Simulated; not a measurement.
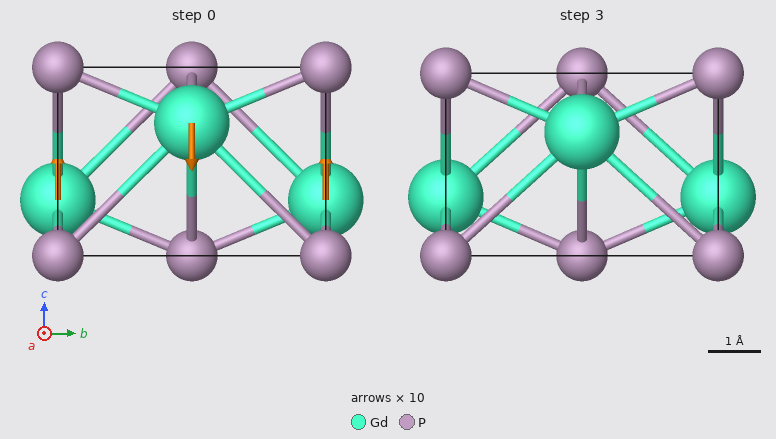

The structure of a crystal of GdP (built on the PbO type) (coarse preliminary run) before (left) and after (right) a relaxation, at one scale. The orange arrows give the displacements (the part carried along by the change of the cell is left out), 10 times their true length.

The picture is a ball-and-stick view of the cell of the calculation, seen along the a axis.

Case: volume 24.423 Å^3/atom.

Computed with DFT PBE+U, scalar-relativistic, plane waves, PAW.

Input file:
```yaml
crystal:
  lattice:
    - [5.1808055208, 0.0, 0.0]
    - [0.0, 5.1808055208, 0.0]
    - [0.0, 0.0, 3.6396490959]
  atoms:
    - { symbol: Gd, position: [0.5, 0.0, 0.2946206258], spin: 7.76 }
    - { symbol: Gd, position: [0.0, 0.5, 0.7053793742], spin: 7.76 }
    - { symbol: P, position: [0.0, 0.0, 0.0] }
    - { symbol: P, position: [0.5, 0.5, 0.0] }
basis:
  ecutwfc: 420
  ecutrho_ratio: 4
kpoints:
  mp_grid: { grid: [4, 4, 4] }
hamiltonian:
  xc: pbe
  hubbard:
    sites:
      - { species: Gd, l: f, u_eff: 6.0, starting_ns: start.occupation_matrices }
    ns_hold: { iters: 6 }
scf:
  occupations: { method: gaussian, width: 0.05 }
  lower_state_search: "off"
output:
  forces: true
  stress: true
  eigenvalues: true
  populations: true
magnetization:
  spin_polarized: true
relax:
  f_tol: 0.04
  max_steps: 40
  cell: { stress_tol: 0.4, fix: [volume] }
```

Launched with:
```bash
dft run input.yaml --threads 2 --pin off --max-ram 2662MiB --backend cpu --events-out ev --progress --plain --runs-dir out
```

Question: Summarise the run.

Answer: The energy falls by 12.6 meV per atom in 2 accepted moves (3 points after the start). Largest force component: 0.25 eV/Å at the start, 0.0075 eV/Å at the end. The pressure goes from −2.77 to −5.34 GPa. The SCF was repeated once at an unchanged geometry on a basis and grid sized afresh for the cell, which shifted the energy by less than 0.05 meV per atom at most. The largest moves relative to the cell, 0.095 Å, are those of Gd1 and Gd2. Gd1 goes along +c. P stays in place. The drawn cell changes at constant volume: a = b 5.181 → 5.265 Å (+1.6 %), c 3.640 → 3.524 Å (−3.2 %). Some distances before and after: Gd1–Gd1 3.640 → 3.524 Å, Gd1–P3 3.647 → 3.556 Å, Gd1–P3 (another image) 2.804 → 2.866 Å. The space group stays P4/nmm (No. 129).

Limits of the set-up: the k-point mesh is coarse for a cell with partly filled bands.

Time and hardware: the PBE+U fixed-volume relaxation behind this (4 atoms in its input) needed 26 s of wall time on 2 threads of Arm Neoverse V2, with a peak memory of 0.49 GiB. The host was shared with other jobs. The program was a development build.
